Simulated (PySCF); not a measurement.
B2H8O3Si2 (SMILES OB(O)OB([SiH3])[SiH3])

The calculation's input:

```
{"job": {"kind": "nmr", "xc": "PBE0", "basis": "pcSseg-1"}, "charge": 0, "multiplicity": 1}
Si    -0.998420     0.376471     1.588914
B     -0.101759     0.486939    -0.252066
Si    -0.441564     2.135751    -1.403880
O      0.717560    -0.482997    -0.736107
B      0.981419    -1.739677    -0.212790
O      0.090105    -2.294388     0.639980
O      2.114011    -2.391716    -0.573336
H     -2.212997    -0.497857     1.540582
H     -1.461967     1.746112     1.989059
H     -0.084034    -0.118439     2.667879
H      0.108810     2.044120    -2.794721
H     -1.916427     2.394282    -1.493877
H      0.165767     3.336019    -0.738478
H      0.373488    -3.151810     0.972649
H      2.655226    -1.876395    -1.180239
```

Launched as:

```sh
OMP_NUM_THREADS=1 python cluster_run.py task.json out
```

Geometry: PBE0-D3(BJ)/def2-SVP.

Theory: PySCF, PBE0/pcSseg-1, SCF density, gas phase, non-relativistic.

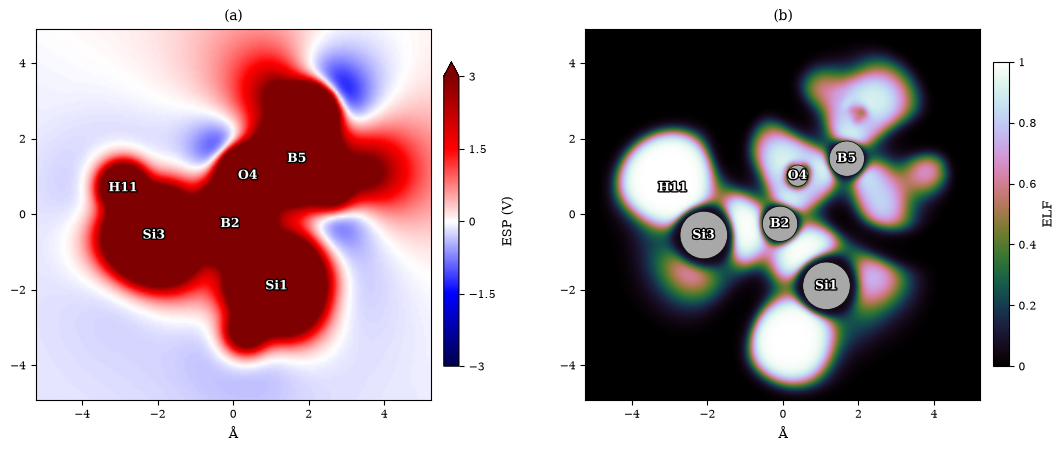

Figure 1. (a) molecular electrostatic potential; (b) ELF on the plane of atoms Si1, B2 and O4. Grey discs cover the atomic cores in the ELF map.

Question: Read the bonding off the picture.

Answer: The plane passes through Si, B, O and H nuclei. B–O (1.36 Å): the ELF peaks at about 0.90 between the atoms (a polar covalent bond). Si–B (2.04 Å): the ELF peaks at about 1 between the atoms, as expected for a covalent bond. Si–H (1.50 Å): the ELF climbs to about 1 towards the hydrogen, as it does in any bond to H. The ELF also peaks beside O4 and O7, away from the bonds: lone-pair regions. In this plane, outside the dense part of the molecule, the potential is most negative (−1.2 V) near O7, which lies off the plane.

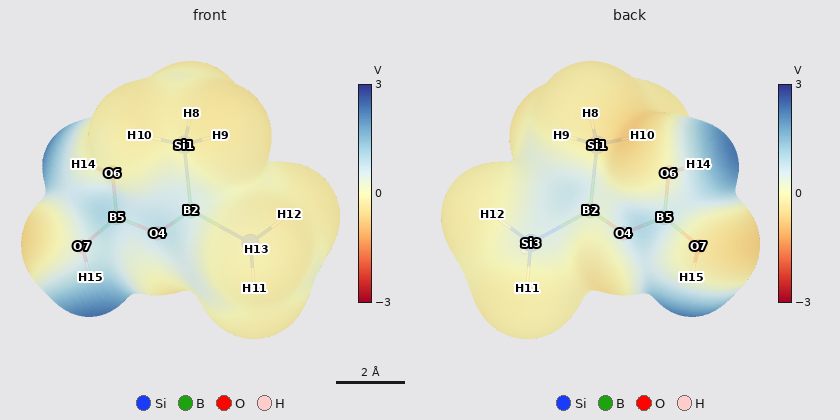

Figure 2. The electrostatic potential painted on the density surface at 0.001 e/bohr³, seen from the front and from behind; red is negative and blue positive.

Question: Describe the electrostatic potential map.

Answer: The most negative region (about −0.7 V) lies over O6, the most positive (about +2.3 V) over H14 and H15.

Question: What dipole moment does the calculation give?

Answer: Its dipole moment is 2.72 D.

Time and hardware: the PBE0/pcSseg-1 NMR shielding run behind this (15 atoms in its input) took 28 s of wall time on one thread of Intel Xeon Platinum 8488C, with a peak memory of 0.94 GiB. The host was shared with other jobs, which can slow a run.
